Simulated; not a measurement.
Run report: Li3Ta, single-point calculation

- system: Li3Ta (4 atoms in the cell)
- method: DFT, PBE, plane waves, PAW, no spin polarisation

The structure was made by swapping elements on the sites of another compound; it need not be a known phase. Figures and captions count atoms from 1; the log counts them from 0 in places.

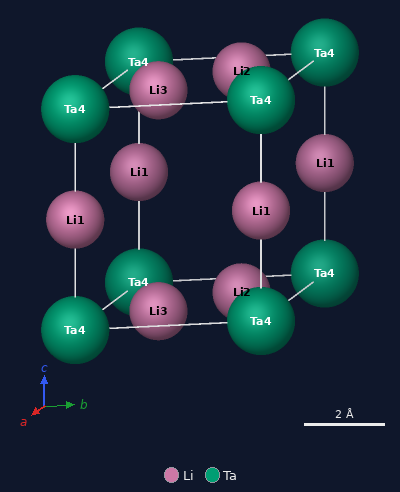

**Figure 1.** The structure (spheres-only view of the cell of the calculation, seen slightly off an axis; atoms are numbered from 1 in the order of the input).

Input:
```yaml
crystal:
  lattice:
    - [4.762942795, 0.0, 0.0]
    - [-2.3814713975, 4.1248294573, 0.0]
    - [0.0, 0.0, 5.7831618517]
  atoms:
    - { symbol: Li, position: [0.0, 0.0, 0.5] }
    - { symbol: Li, position: [0.3333333333, 0.6666666667, 0.0] }
    - { symbol: Li, position: [0.6666666667, 0.3333333333, 0.0] }
    - { symbol: Ta, position: [0.0, 0.0, 0.0] }
basis:
  ecutwfc: 420
kpoints:
  mp_grid: { grid: [10, 10, 6] }
hamiltonian:
  xc: pbe
scf:
  occupations: { method: tetrahedron_uncorrected }
output:
  forces: true
  eigenvalues: true
  stress: true
```

Hardware: 1 thread of Arm Neoverse V1, 24 GiB of memory available, shared host.

Launch command:
```bash
dft run input.yaml --threads 1 --pin off --max-ram 2560MiB --backend cpu --events-out ev --progress --plain --runs-dir out
```

Log:
```
Engine: dft, aarch64-unknown-linux-gnu
Pseudopotentials: kind: paw
Pseudopotential: Li, paw, valence charge 3, recommended cutoff 420 eV (normal), Li.paw
Pseudopotential: Ta, paw, valence charge 13, recommended cutoff 420 eV (normal), Ta.paw
Functional definition: PBE
  parameter kappa = 0.804
  parameter beta = 0.06672455060314922
  exchange = pbe_x(kappa = kappa, mu = beta*pi^2/3)
  correlation = pbe_c(beta = beta)
Crystal: 4 atoms, lattice volume = 113.618 Å³
Basis set: ecut = 420 eV, 2197 PW (Γ), exchange–correlation on 64×64×80 points (8 copies of the dense FFT grid, shifted against one another)
Bands: 15, of which v1, the nominal top of the filled ones, is band 11 counted from 1 (10 counted from 0)
Symmetry: 24 space group operations
Space group: P6/mmm (ITA 191), of the structure as read, at distance tolerance 4.8e-5 Å
k-points: 56 of 600
Non-local potential: Li, projectors of the file, l = 0: 3, l = 1: 2, l = 2: 1
Non-local potential: Ta, projectors of the file, l = 0: 3, l = 1: 2, l = 2: 2, l = 3: 1
PAW form: soft (Blöchl's): semilocal exchange-correlation on the pseudo side does not see the compensation charge
PAW one-centre angular grid: Li, 110 points (default); XC on 64 Gauss nodes
PAW one-centre angular grid: Ta, 590 points (default); XC on 64 Gauss nodes
Initial density: superposition of atomic densities (neutral atoms: chi_scale 0, normalization atom), corrected by the library's trained network
Initial wavefunctions: pseudopotential atomic-orbital guess
Functional: x = pbe(κ = 0.804, μ = 0.2195149727645171), c = pbe(β = 0.06672455060314922)
SCF iter   1: F=—  HF=-10539.944497 eV  |F-HF|=—  |Δ(HF+E_count)|=         —  Δρ=1.10e-2  dr2=9.71e-2  ethr=1.77e-3  ⟨swp⟩=5.6  Hψ=4364  notcnv=0
preconditioner: auto → Kerker (q_TF=auto, 2.075 Å⁻¹)  [metal: no gap  n_scr=20 (ndim 8)  ℏωp=9.9 eV  f_vac=0.062]
SCF iter   2: F=—  HF=-10539.941917 eV  |F-HF|=—  |Δ(HF+E_count)|=   2.58e-3  Δρ=4.13e-3  dr2=1.08e-2  ethr=4.41e-4  ⟨swp⟩=2.0  Hψ=1435  notcnv=0
SCF iter   3: F=—  HF=-10539.947008 eV  |F-HF|=—  |Δ(HF+E_count)|=   5.09e-3  Δρ=1.77e-3  dr2=3.28e-3  ethr=4.93e-5  ⟨swp⟩=2.0  Hψ=1161  notcnv=0
SCF iter   4: F=—  HF=-10539.949434 eV  |F-HF|=—  |Δ(HF+E_count)|=   2.43e-3  Δρ=5.16e-4  dr2=5.65e-4  ethr=1.49e-5  ⟨swp⟩=2.1  Hψ=1293  notcnv=0
SCF iter   5: F=—  HF=-10539.949703 eV  |F-HF|=—  |Δ(HF+E_count)|=   2.69e-4  Δρ=3.51e-4  dr2=4.88e-4  ethr=2.57e-6  ⟨swp⟩=2.3  Hψ=1265  notcnv=0
SCF iter   6: F=—  HF=-10539.949715 eV  |F-HF|=—  |Δ(HF+E_count)|=   1.26e-5  Δρ=1.40e-4  dr2=3.13e-5  ethr=2.22e-6  ⟨swp⟩=2.1  Hψ=1292  notcnv=0
SCF iter   7: F=—  HF=-10539.949784 eV  |F-HF|=—  |Δ(HF+E_count)|=   6.90e-5  Δρ=2.17e-5  dr2=9.83e-7  ethr=1.42e-7  ⟨swp⟩=2.1  Hψ=1253  notcnv=0
SCF iter   8: F=—  HF=-10539.949785 eV  |F-HF|=—  |Δ(HF+E_count)|=   3.90e-7  Δρ=8.25e-6  dr2=1.54e-7  ethr=4.47e-9  ⟨swp⟩=2.2  Hψ=1317  notcnv=0
SCF iter   9: F=-10539.949785 eV  HF=-10539.949785 eV  |F-HF|=3.99e-9  |Δ(HF+E_count)|=   3.18e-8  Δρ=2.93e-6  dr2=1.52e-8  ethr=4.55e-10  ⟨swp⟩=4.0  Hψ=2545  notcnv=0
SCF 1 converged in 9 iterations: F = -10539.949785 eV  dr2 = 1.52e-8
  greatest PAW one-centre occupation: 1.000 electrons in one spin orbital (limit 2), on the Li atom at site 2 (counted from 0), in its partial waves of l = 0
```

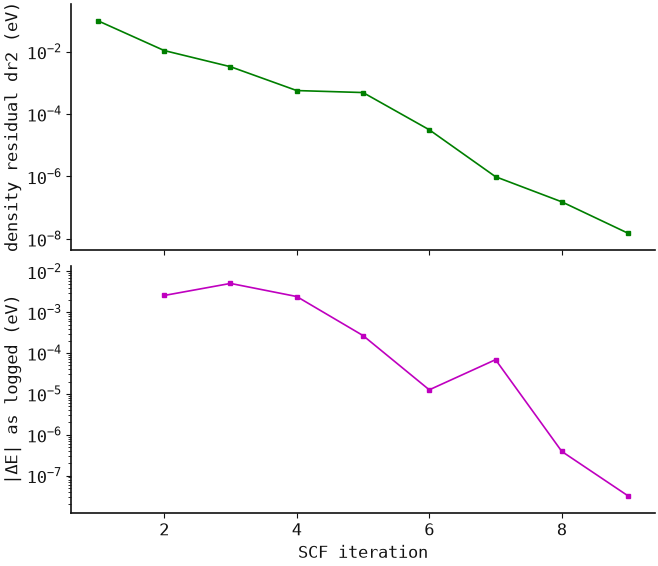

**Figure 2.** Convergence of the self-consistent field: density residual dr2 and size of the energy change against the SCF iteration. The residual falls at every step.

```
SCF converged after 9 iterations
Free energy (F): -10539.949785 eV
Harris-Foulkes:  -10539.949785 eV  (|F-HF|=3.99e-9)
Internal energy: -10539.949648 eV  (E = F + TS)
E sigma→0 (E₀):  -10539.949785 eV
Entropy (-TS):   -0.000137 eV (-0.034 meV/atom)
Fermi energy:    2.125159 eV
--- Per-component energies (eV) ---
  E_band       = -579.021220
  E_kinetic    = 426.315103
  E_local      = -1933.154539  (includes V_loc(G=0)·N_el)
  E_nonlocal   = -84.127285
  E_hartree    = 698.748689
  E_xc         = -243.941419
  E_vxc        = -236.601320  (∫ρ·V_xc dr)
  E_paw        = -8458.735475  (= ΣΔE_a)
  E_vpaw       = -148.949607  (= ΣTr[D̂ρ^β])
  E_aug_tail   = 0.000189  (compensation charges beyond the density's cutoff)
  E_ewald      = -945.054909
  E_smearing   = -0.000137  (= −TS)
  E_closure    = 0.000000  (closes the sum)
  Σ components = -10539.949785   (vs F -10539.949785, Δ=0.00e0)
--- Forces (eV/Å), atoms counted from 1 ---
  atom   1  Li    -0.00000000     0.00000000     0.00000000
  atom   2  Li    -0.00000000     0.00000000     0.00000000
  atom   3  Li     0.00000000     0.00000000     0.00000000
  atom   4  Ta     0.00000000     0.00000000     0.00000000
  max |Σ_I F_I| component: 4.63e-18 eV/Å
--- Stress (GPa, compression-positive) ---
        0.088994       0.000000       0.000000
        0.000000       0.088994       0.000000
        0.000000       0.000000       0.011240
  P = ⅓ Tr σ = 0.0631 GPa (0.631 kbar)
--- Band table (eV; the first three rows and the last of 56) ---
  k-point 0: bands = ["-65.9465", "-44.6445", "-43.1548", "-43.1234", "-32.4650", "-32.4218", "-32.4218", "-1.6154", "1.5283", "1.5283", "1.8601", "2.5338", "3.0573", "3.0573", "5.6172"]
  k-point 1: bands = ["-65.9465", "-44.6445", "-43.1548", "-43.1234", "-32.4648", "-32.4218", "-32.4218", "-1.5542", "1.5329", "1.5329", "1.6991", "2.3025", "3.0125", "3.0125", "6.2556"]
  k-point 2: bands = ["-65.9465", "-44.6446", "-43.1548", "-43.1234", "-32.4646", "-32.4218", "-32.4218", "-1.4123", "1.2502", "1.5421", "1.5421", "2.1245", "2.9298", "2.9298", "6.6537"]
  k-point 55: bands = ["-65.9465", "-44.6446", "-43.1416", "-43.1374", "-32.4642", "-32.4226", "-32.4225", "-0.0153", "1.7231", "1.8711", "2.0183", "2.0356", "2.2715", "3.3550", "3.5575"]
```

Key numbers:

- outcome: converged
- space group (tolerance 0.01 Å): P6/mmm (191)
- electrons treated: 22
- free energy: −10539.9498 eV
- Fermi energy: 2.125 eV
- gap on the k-point mesh: none (metallic)
- pressure: 0.06 GPa
- largest force (length of the vector): under 0.001 eV/Å
- wall time: 5.9 s
- peak memory: 0.37 GiB

Settings chosen away from the usual ones: scf.occupations.width removed; scf.occupations.method set to tetrahedron_uncorrected (from gaussian); kpoints.mp_grid.grid set to [10, 10, 6] (from [12, 12, 8]). These settings are looser than, or depart from, a standard set-up, so the numbers are not reference values for this system. Spin–orbit coupling is left out, which matters for Ta.
